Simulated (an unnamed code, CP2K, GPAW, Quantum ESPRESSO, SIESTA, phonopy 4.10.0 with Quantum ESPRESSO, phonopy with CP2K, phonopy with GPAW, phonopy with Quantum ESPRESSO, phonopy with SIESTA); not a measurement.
# NaHgBr3 (Pm-3m): frozen phonons in the unit cell

Wanted: relaxed cell and Γ modes of NaHgBr3 (Pm-3m), from more than one program.

Calculated with Quantum ESPRESSO 7.5; DFT PBE, scalar-relativistic, plane waves, JTH PAW pseudopotentials (first level).

The structure was built from a prototype and need not be the compound's stable phase.

**1. The starting structure**

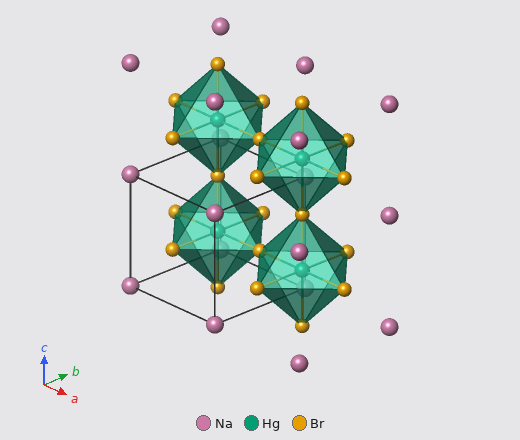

The starting structure, seen from a free direction (sodium pink, mercury teal, bromine orange). 2×1×2 cells are drawn. Some periodic images of atoms are drawn too.

Coordinates:

```cif
data_structure
_symmetry_space_group_name_H-M 'Pm-3m'
_symmetry_Int_Tables_number 221
_cell_length_a 5.8408
_cell_length_b 5.8408
_cell_length_c 5.8408
_cell_angle_alpha 90.000
_cell_angle_beta 90.000
_cell_angle_gamma 90.000
_cell_volume 199.26
loop_
_atom_site_label
_atom_site_type_symbol
_atom_site_symmetry_multiplicity
_atom_site_Wyckoff_symbol
_atom_site_fract_x
_atom_site_fract_y
_atom_site_fract_z
_atom_site_occupancy
Na1 Na 1 a 0.00000 0.00000 0.00000 1
Hg1 Hg 1 b 0.50000 0.50000 0.50000 1
Br1 Br 3 c 0.50000 0.50000 0.00000 1
```

**2. A probe with smearing**

A cheap run with smearing and empty bands tells whether the crystal has a gap, which sets the smearing width and the k meshes later on.

This step: DFT PBE, scalar-relativistic, plane waves, PAW; PAW set soft_1 (unnamed code).

Input file input.yaml:

```yaml
crystal:
  lattice:
    - [5.8408, 0.0, 0.0]
    - [0.0, 5.8408, 0.0]
    - [0.0, 0.0, 5.8408]
  atoms:
    - { symbol: Na, position: [0.0, 0.0, 0.0] }
    - { symbol: Hg, position: [0.5, 0.5, 0.5] }
    - { symbol: Br, position: [0.5, 0.5, 0.0] }
    - { symbol: Br, position: [0.5, 0.0, 0.5] }
    - { symbol: Br, position: [0.0, 0.5, 0.5] }
kpoints:
  mp_grid: { grid: [4, 4, 4] }
hamiltonian:
  xc: pbe
  pseudopotentials: { kind: paw, paw: { folder: soft_1 } }
scf:
  occupations: { method: gaussian, width: 0.1 }
output:
  forces: true
  stress: true
  eigenvalues: true
```

The run is started by

```sh
> dft run input.yaml --threads 4 --pin off --max-ram 9216MiB --backend cpu --events-out ev --progress --plain --runs-dir out
```

Numbers of over 12 decimals in the logs are rounded to 6 here.

Log:

```text
Engine: dft, aarch64-unknown-linux-gnu
Pseudopotentials: kind: paw
Pseudopotential: Na, paw, valence charge 9, recommended cutoff 420 eV (normal), soft_1/Na.paw
Pseudopotential: Hg, paw, valence charge 20, recommended cutoff 420 eV (normal), soft_1/Hg.paw
Pseudopotential: Br, paw, valence charge 7, recommended cutoff 420 eV (normal), soft_1/Br.paw
Functional definition: PBE
  parameter kappa = 0.804
  parameter beta = 0.066725
  exchange = pbe_x(kappa = kappa, mu = beta*pi^2/3)
  correlation = pbe_c(beta = beta)
Crystal: 5 atoms, lattice volume = 199.259 Å³
Basis set: ecut = 420 eV, 3887 PW (Γ), exchange–correlation on 80×80×80 points (8 copies of the dense FFT grid, shifted against one another)
Bands: 30, of which v1, the nominal top of the filled ones, is band 25 counted from 1 (24 counted from 0)
Symmetry: 48 space group operations
Space group: Pm-3m (ITA 221), of the structure as read, at distance tolerance 5.8e-5 Å
[...]
--- Forces (eV/Å), atoms counted from 1 ---
  atom   1  Na    -0.00000000    -0.00000000    -0.00000000
  atom   2  Hg     0.00000000    -0.00000000    -0.00000000
  atom   3  Br    -0.00000000    -0.00000000     0.00000000
  atom   4  Br    -0.00000000     0.00000000     0.00000000
  atom   5  Br     0.00000000    -0.00000000     0.00000000
  max |Σ_I F_I| component: 2.12e-28 eV/Å
--- Stress (GPa, compression-positive) ---
       -2.266636       0.000000      -0.000000
       -0.000000      -2.266636       0.000000
        0.000000       0.000000      -2.266636
  P = ⅓ Tr σ = -2.2666 GPa (-22.666 kbar)
--- Band table (eV; the first three rows and the last of 10) ---
  k-point 0: bands = [... 21 lower, 0.4721, 0.4721, 0.5550, 0.5550, 0.5550, 4.2233, 8.1705, 8.1705, ... 1 higher]
  k-point 1: bands = [... 21 lower, 0.4325, 0.4325, 0.5333, 0.5333, 1.7994, 4.6787, 7.4579, 8.6914, ... 1 higher]
  k-point 2: bands = [... 21 lower, 0.3679, 0.3715, 0.5295, 0.5295, 3.1612, 5.4220, 6.4999, 7.7953, ... 1 higher]
  k-point 9: bands = [... 21 lower, 0.9424, 0.9424, 1.2511, 1.2511, 4.9598, 5.3846, 6.3239, 6.3239, ... 1 higher]
[key lines of the parts left out:]
SCF converged after 9 iterations
Free energy (F): -23654.941938 eV
Fermi energy:    1.342583 eV
```

The job ended after 1.2 s (4 threads of Arm Neoverse V1, shared host; peak memory 0.47 GiB).

Worked out from the results:

```
pressure          : -2.267 GPa
volume per atom   : 39.85 Å³
gap on the k-mesh : 0 eV
```

No gap opens on this mesh, so smearing is kept; the start stands at -2.3 GPa.

**3. The level's own cell, Quantum ESPRESSO PBE**

A level has its own equilibrium cell, which is sought here; levels that aren't relaxed below take the first one's cell. Plane waves with JTH PAW potentials: the basis doesn't move with the atoms and converges with the cutoff.

This step: DFT PBE, scalar-relativistic, plane waves, JTH PAW pseudopotentials (Quantum ESPRESSO 7.5).

Input file relax.py:

```python
import os
import numpy as np
from ase.io import read, write
from ase.calculators.espresso import Espresso, EspressoProfile
from ase.constraints import FixSymmetry
from ase.optimize import BFGS
from ase.filters import FrechetCellFilter

def calculator(label):
    return Espresso(profile=EspressoProfile(command='mpirun -n 4 pw.x -nk 4', pseudo_dir=os.path.abspath('pseudo')), directory=label,
                    pseudopotentials={'Na': 'Na.upf', 'Hg': 'Hg.upf', 'Br': 'Br.upf'}, kpts=(6, 6, 6),
                    input_data=dict(ecutwfc=68.0, ecutrho=340.0, occupations='smearing', smearing='fd', degauss=0.00735, conv_thr=1e-10,
                                    mixing_beta=0.7, electron_maxstep=200, tprnfor=True, tstress=True, disk_io='none'))

atoms = read('POSCAR')
atoms.set_constraint(FixSymmetry(atoms, symprec=1e-3))
atoms.calc = calculator('relax')
opt = BFGS(FrechetCellFilter(atoms), trajectory='relax.traj')
if not opt.run(fmax=0.002, steps=80):
    raise RuntimeError('relaxation not converged')
print('cell', atoms.cell.cellpar().round(4), 'volume per atom', round(atoms.get_volume() / len(atoms), 4))
```

Input file POSCAR:

```
Na Hg Br
 1.0000000000000000
     5.8407999999999998    0.0000000000000000    0.0000000000000000
     0.0000000000000000    5.8407999999999998    0.0000000000000000
     0.0000000000000000    0.0000000000000000    5.8407999999999998
 Na  Hg  Br 
   1   1   3
Direct
  0.0000000000000000  0.0000000000000000  0.0000000000000000
  0.5000000000000000  0.5000000000000000  0.5000000000000000
  0.5000000000000000  0.5000000000000000  0.0000000000000000
  0.5000000000000000  0.0000000000000000  0.5000000000000000
  0.0000000000000000  0.5000000000000000  0.5000000000000000
```

The run is started by

```sh
> python relax.py
```

Log:

```text
[clock times left out]
Step          Energy          fmax
BFGS:    0   -20783.973960        0.542961
BFGS:    1   -20783.986563        0.526710
BFGS:    2   -20784.165987        0.026584
BFGS:    3   -20784.166441        0.005456
BFGS:    4   -20784.166474        0.000546
cell [ 5.5932  5.5932  5.5932 90.     90.     90.    ] volume per atom 34.9955
```

The steps of the relaxation:

```csv
step,energy less that of the first step (eV),volume (Å³)
1,0.0000,199.26
2,-0.0126,198.33
3,-0.1920,175.91
4,-0.1925,174.79
5,-0.1925,174.98
```

```csv
"conventional cell, symmetrised",before,after,change
a (Å),5.841,5.593,-4.2 %
b (Å),5.841,5.593,-4.2 %
c (Å),5.841,5.593,-4.2 %
volume (Å³/atom),39.85,35.00,-12.2 %
```

The relaxed structure:

```xyz
5
Lattice="5.5932 0.0000 0.0000 0.0000 5.5932 0.0000 0.0000 0.0000 5.5932" Properties=species:S:1:pos:R:3 pbc="T T T"
Na    0.0000    0.0000    0.0000
Hg    2.7966    2.7966    2.7966
Br    2.7966    2.7966    0.0000
Br    2.7966    0.0000    2.7966
Br    0.0000    2.7966    2.7966
```

Numbers from this step:

| Quantity | Value |
| --- | --- |
| volume per atom | 35.00 Å³ |

The cutoff is raised for this step, since the stress converges more slowly than the forces and a low one would shrink the cell.

**4. Forces on displaced atoms, Quantum ESPRESSO PBE (own cell)**

At the zone centre all cells move alike, so single atoms of the unit cell are moved, by 0.03 Å along the few directions that symmetry leaves unlike.

Input file forces.py:

```python
import os
import numpy as np
from ase.io import read, write
from ase.calculators.espresso import Espresso, EspressoProfile
from glob import glob

def calculator(label):
    return Espresso(profile=EspressoProfile(command='mpirun -n 4 pw.x -nk 4', pseudo_dir=os.path.abspath('pseudo')), directory=label,
                    pseudopotentials={'Na': 'Na.upf', 'Hg': 'Hg.upf', 'Br': 'Br.upf'}, kpts=(6, 6, 6),
                    input_data=dict(ecutwfc=50.0, ecutrho=250.0, occupations='smearing', smearing='fd', degauss=0.00735, conv_thr=1e-10,
                                    mixing_beta=0.7, electron_maxstep=200, tprnfor=True, tstress=False, disk_io='none'))

forces = []
for name in sorted(glob('POSCAR-*')):
    atoms = read(name, format='vasp')
    atoms.calc = calculator(name.replace('POSCAR', 'disp'))
    forces.append(atoms.get_forces())
    print(name, 'energy', round(atoms.get_potential_energy(), 6), 'eV  largest force', round(float(abs(forces[-1]).max()), 5), 'eV/A', flush=True)
np.save('forces.npy', np.array(forces))
```

Input file POSCAR:

```
Na Hg Br
 1.0000000000000000
     5.5932041999999971    0.0000000000000000    0.0000000000000000
     0.0000000000000000    5.5932041999999971    0.0000000000000000
     0.0000000000000000    0.0000000000000000    5.5932041999999971
 Na  Hg  Br 
   1   1   3
Direct
  0.0000000000000000  0.0000000000000000  0.0000000000000000
  0.5000000000000000  0.5000000000000000  0.5000000000000000
  0.5000000000000000  0.5000000000000000  0.0000000000000000
  0.5000000000000000  0.0000000000000000  0.5000000000000000
  0.0000000000000000  0.5000000000000000  0.5000000000000000
```

Input file displace.py:

```python
import phonopy
from phonopy.interface.calculator import read_crystal_structure, write_supercells_with_displacements

cell, info = read_crystal_structure('POSCAR', interface_mode='vasp')
ph = phonopy.Phonopy(cell, supercell_matrix=[1, 1, 1], primitive_matrix='P')
ph.generate_displacements(distance=0.03)
write_supercells_with_displacements('vasp', ph.supercell, ph.supercells_with_displacements)
ph.save('phonopy_disp.yaml')
print(len(ph.supercells_with_displacements), 'displaced supercells of', len(ph.supercell), 'atoms')
```

The run is started by

```sh
> python displace.py
> python forces.py
```

Log:

```text
POSCAR-001 energy -20784.123364 eV  largest force 0.01652 eV/A
POSCAR-002 energy -20784.121961 eV  largest force 0.09951 eV/A
POSCAR-003 energy -20784.121999 eV  largest force 0.10953 eV/A
```

Hardware: 4 MPI ranks.

The largest force components lie between 0.017 and 0.11 eV/Å. The forces are taken at 50 Ry, well under the cutoff of the relaxation, so they carry a larger basis error.

**5. Force constants by phonopy, Quantum ESPRESSO PBE (own cell)**

Forces over shifts give the constants, symmetry fills in the rest, and the drift of the forces is removed so that the acoustic modes vanish at Γ.

Input file phonons.py:

```python
import numpy as np
import phonopy

ph = phonopy.load('phonopy_disp.yaml', produce_fc=False, is_nac=False)
f = np.load('forces.npy')
ph.forces = f - f.mean(axis=1, keepdims=True)
ph.produce_force_constants()
ph.symmetrize_force_constants()
ph.run_qpoints([[0, 0, 0]])
print('THz', np.round(ph.qpoints.frequencies[0], 3))
ph.set_irreps([0, 0, 0], degeneracy_tolerance=0.05)
ph.show_irreps()
```

The run is started by

```sh
> python phonons.py
```

Log:

```text
THz [-2.729 -2.729 -2.729 -0.977 -0.977 -0.977 -0.     0.     0.     1.041
  1.041  1.041  4.39   4.39   4.39 ]

-------------------------------
  Irreducible representations
-------------------------------
q-point: [0. 0. 0.]
Point group: m-3m
Point group at q-point: m-3m

Original rotation matrices:

     1         2         3         4         5         6
 --------  --------  --------  --------  --------  --------
  1  0  0  -1  0  0   0 -1  0   0  1  0  -1  0  0   1  0  0
  0  1  0   0 -1  0   1  0  0  -1  0  0   0 -1  0   0  1  0
  0  0  1   0  0 -1   0  0  1   0  0 -1   0  0  1   0  0 -1

     7         8         9        10        11        12
 --------  --------  --------  --------  --------  --------
  0  1  0   0 -1  0   1  0  0  -1  0  0   0 -1  0   0  1  0
 -1  0  0   1  0  0   0 -1  0   0  1  0  -1  0  0   1  0  0
  0  0  1   0  0 -1   0  0 -1   0  0  1   0  0 -1   0  0  1

    13        14        15        16        17        18
 --------  --------  --------  --------  --------  --------
 -1  0  0   1  0  0   0  1  0   0 -1  0   0  0  1   0  0 -1
  0  1  0   0 -1  0   1  0  0  -1  0  0   1  0  0  -1  0  0
  0  0 -1   0  0  1   0  0 -1   0  0  1   0  1  0   0 -1  0

    19        20        21        22        23        24
 --------  --------  --------  --------  --------  --------
  0  0  1   0  0 -1   0  0  1   0  0 -1   0  0  1   0  0 -1
  0 -1  0   0  1  0  -1  0  0   1  0  0   0  1  0   0 -1  0
  1  0  0  -1  0  0   0 -1  0   0  1  0  -1  0  0   1  0  0

    25        26        27        28        29        30
 --------  --------  --------  --------  --------  --------
  0  0 -1   0  0  1   0  0 -1   0  0  1   0  0 -1   0  0  1
  1  0  0  -1  0  0   0 -1  0   0  1  0  -1  0  0   1  0  0
  0 -1  0   0  1  0  -1  0  0   1  0  0   0  1  0   0 -1  0

    31        32        33        34        35        36
 --------  --------  --------  --------  --------  --------
  0  0 -1   0  0  1   0  1  0   0 -1  0   1  0  0  -1  0  0
[...]
37        38        39        40        41        42
 --------  --------  --------  --------  --------  --------
[...]
43        44        45        46        47        48
 --------  --------  --------  --------  --------  --------
[...]
Transformation matrix:

 1.000  0.000  0.000
 0.000  1.000  0.000
 0.000  0.000  1.000

Rotation matrices after transformation matrix:

     E         i        C4        S4       C4^2       sgh
 --------  --------  --------  --------  --------  --------
[...]
C4        S4       C4^2       sgh       C2        sgd
 --------  --------  --------  --------  --------  --------
[...]
C4^2       sgh       C2        sgd       C3        S6
 --------  --------  --------  --------  --------  --------
[...]
C2        sgd       C3        S6        C4        S4
 --------  --------  --------  --------  --------  --------
[...]
C3        S6        C2        sgd       C3        S6
 --------  --------  --------  --------  --------  --------
[...]
C4        S4        C3        S6        C4        S4
 --------  --------  --------  --------  --------  --------
[...]
0  1  0   0 -1  0   0  0  1   0  0 -1   0  0  1   0  0 -1
  1  0  0  -1  0  0   1  0  0  -1  0  0   0 -1  0   0  1  0

    C3        S6        C2        sgd       C3        S6
 --------  --------  --------  --------  --------  --------
  0 -1  0   0  1  0  -1  0  0   1  0  0   0 -1  0   0  1  0
  0  0  1   0  0 -1   0  0  1   0  0 -1   0  0 -1   0  0  1
 -1  0  0   1  0  0   0  1  0   0 -1  0   1  0  0  -1  0  0

    C2        sgd       C3        S6        C4        S4
 --------  --------  --------  --------  --------  --------
 -1  0  0   1  0  0   0  1  0   0 -1  0   1  0  0  -1  0  0
  0  0 -1   0  0  1   0  0 -1   0  0  1   0  0 -1   0  0  1
  0 -1  0   0  1  0  -1  0  0   1  0  0   0  1  0   0 -1  0

Character table:

  1 (  -2.729): T1u
    ( 3,   0.0) ( 3, 180.0) ( 1,   0.0) ( 1, 180.0) ( 1, 180.0) ( 1,   0.0)
    ( 1,   0.0) ( 1, 180.0) ( 1, 180.0) ( 1,   0.0) ( 1, 180.0) ( 1,   0.0)
    ( 1, 180.0) ( 1,   0.0) ( 1, 180.0) ( 1,   0.0) ( 0,   0.0) ( 0,   0.0)
    ( 1, 180.0) ( 1,   0.0) ( 0,   0.0) ( 0,   0.0) ( 1,   0.0) ( 1, 180.0)
    ( 0,   0.0) ( 0,   0.0) ( 1, 180.0) ( 1,   0.0) ( 0,   0.0) ( 0,   0.0)
    ( 1,   0.0) ( 1, 180.0) ( 0,   0.0) ( 0,   0.0) ( 1,   0.0) ( 1, 180.0)
    ( 0,   0.0) ( 0,   0.0) ( 1, 180.0) ( 1,   0.0) ( 0,   0.0) ( 0,   0.0)
    ( 1, 180.0) ( 1,   0.0) ( 0,   0.0) ( 0,   0.0) ( 1,   0.0) ( 1, 180.0)

  4 (  -0.977): T2u
    ( 3,   0.0) ( 3, 180.0) ( 1, 180.0) ( 1,   0.0) ( 1, 180.0) ( 1,   0.0)
    ( 1, 180.0) ( 1,   0.0) ( 1, 180.0) ( 1,   0.0) ( 1,   0.0) ( 1, 180.0)
    ( 1, 180.0) ( 1,   0.0) ( 1,   0.0) ( 1, 180.0) ( 0,   0.0) ( 0,   0.0)
    ( 1,   0.0) ( 1, 180.0) ( 0,   0.0) ( 0,   0.0) ( 1, 180.0) ( 1,   0.0)
    ( 0,   0.0) ( 0,   0.0) ( 1,   0.0) ( 1, 180.0) ( 0,   0.0) ( 0,   0.0)
    ( 1, 180.0) ( 1,   0.0) ( 0,   0.0) ( 0,   0.0) ( 1, 180.0) ( 1,   0.0)
    ( 0,   0.0) ( 0,   0.0) ( 1,   0.0) ( 1, 180.0) ( 0,   0.0) ( 0,   0.0)
    ( 1,   0.0) ( 1, 180.0) ( 0,   0.0) ( 0,   0.0) ( 1, 180.0) ( 1,   0.0)

  7 (  -0.000): T1u
[...]
10 (   1.041): T1u
[...]
13 (   4.390): T1u
    ( 3,   0.0) ( 3, 180.0) ( 1,   0.0) ( 1, 180.0) ( 1, 180.0) ( 1,   0.0)
    ( 1,   0.0) ( 1, 180.0) ( 1, 180.0) ( 1,   0.0) ( 1, 180.0) ( 1,   0.0)
    ( 1, 180.0) ( 1,   0.0) ( 1, 180.0) ( 1,   0.0) ( 0,   0.0) ( 0,   0.0)
    ( 1, 180.0) ( 1,   0.0) ( 0,   0.0) ( 0,   0.0) ( 1,   0.0) ( 1, 180.0)
    ( 0,   0.0) ( 0,   0.0) ( 1, 180.0) ( 1,   0.0) ( 0,   0.0) ( 0,   0.0)
    ( 1,   0.0) ( 1, 180.0) ( 0,   0.0) ( 0,   0.0) ( 1,   0.0) ( 1, 180.0)
    ( 0,   0.0) ( 0,   0.0) ( 1, 180.0) ( 1,   0.0) ( 0,   0.0) ( 0,   0.0)
    ( 1, 180.0) ( 1,   0.0) ( 0,   0.0) ( 0,   0.0) ( 1,   0.0) ( 1, 180.0)
```

Numbers from this step:

- highest optical zone-centre mode (no LO-TO term): 146.4 cm⁻¹
- lowest optical zone-centre mode: -91.03 cm⁻¹

No LO-TO term; unit eigenvectors of the mass-weighted matrix. Modes at Γ, with each element's share of the kinetic energy (negative means imaginary):

```csv
mode,frequency (cm⁻¹),symmetry,Na %,Hg %,Br %
1,-91.0,T1u,83,1,16
2,-91.0,T1u,83,1,16
3,-91.0,T1u,83,1,16
4,-32.6,T2u,0,0,100
5,-32.6,T2u,0,0,100
6,-32.6,T2u,0,0,100
7,0.0,T1u,5,43,52
8,0.0,T1u,5,43,52
9,0.0,T1u,5,43,52
10,34.7,T1u,12,42,46
11,34.7,T1u,12,42,46
12,34.7,T1u,12,42,46
13,146.4,T1u,0,14,86
14,146.4,T1u,0,14,86
15,146.4,T1u,0,14,86
```

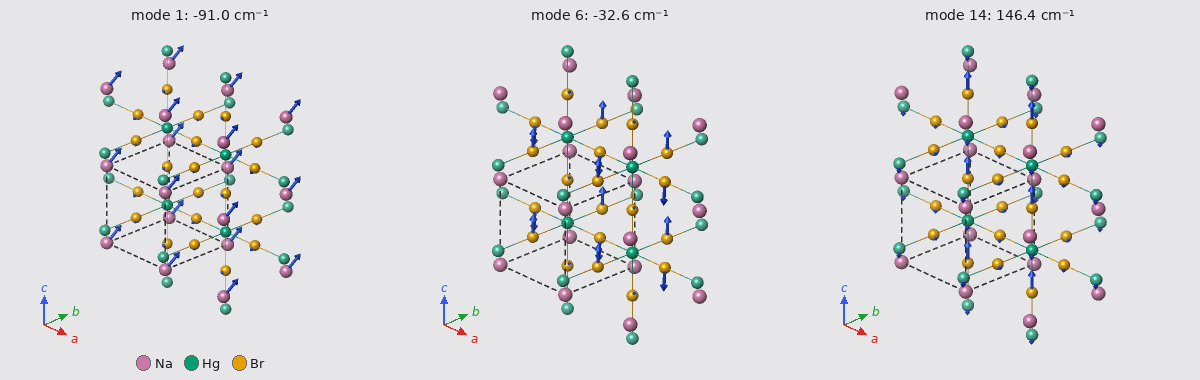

Displacement patterns of modes 1, 6 and 14 at Γ; arrows are exaggerated. 2×1×2 cells are drawn. Some periodic images of atoms are drawn too.

The lowest optical mode at Γ is imaginary, 91i cm⁻¹.

**6. Forces on displaced atoms, GPAW PBE**

Plane waves don't move with the atoms and converge with the cutoff; the PAW setups add fixed atomic parts.

This step: DFT PBE, scalar-relativistic, plane waves, GPAW PAW setups (GPAW 26.7.0).

Input file forces.py:

```python
import os
import numpy as np
from ase.io import read, write
from gpaw import GPAW, PW, FermiDirac
from glob import glob
from ase.parallel import parprint, world

def calculator(label):
    return GPAW(mode=PW(650), xc='PBE', kpts={'size': (6, 6, 6), 'gamma': True}, occupations=FermiDirac(0.1),
                convergence={'forces': 1e-4, 'density': 1e-7}, maxiter=200, txt=label + '.txt')

forces = []
for name in sorted(glob('POSCAR-*')):
    atoms = read(name, format='vasp')
    atoms.calc = calculator(name.replace('POSCAR', 'disp'))
    forces.append(atoms.get_forces())
    parprint(name, 'energy', round(atoms.get_potential_energy(), 6), 'eV  largest force', round(float(abs(forces[-1]).max()), 5), 'eV/A', flush=True)
if world.rank == 0:
    np.save('forces.npy', np.array(forces))
```

POSCAR is that of step 4.

displace.py is that of step 4.

The run is started by

```sh
> python displace.py
> mpirun -n 4 gpaw python forces.py
```

Log:

```text
POSCAR-001 energy -10.750656 eV  largest force 0.01485 eV/A
POSCAR-002 energy -10.749269 eV  largest force 0.10369 eV/A
POSCAR-003 energy -10.749279 eV  largest force 0.11136 eV/A
```

Worked out from the results:

* net force left over, by displaced cell: 3.00e-5, 3.00e-5, 0 eV/Å

The largest force components lie between 0.015 and 0.11 eV/Å.

[end of part 1 of 3]

[Host names and launcher messages were left out of these logs when they were recorded.]

[Logs are printed without paths, hosts, clocks, repeated set-up lines and the standing remarks that a program may print on its own settings, such as how far it seeks lower states.]

[Hosts, paths, dates, database ids (printed as entryN), source tags and the programs' standing remarks are cut or masked in the printed files.]
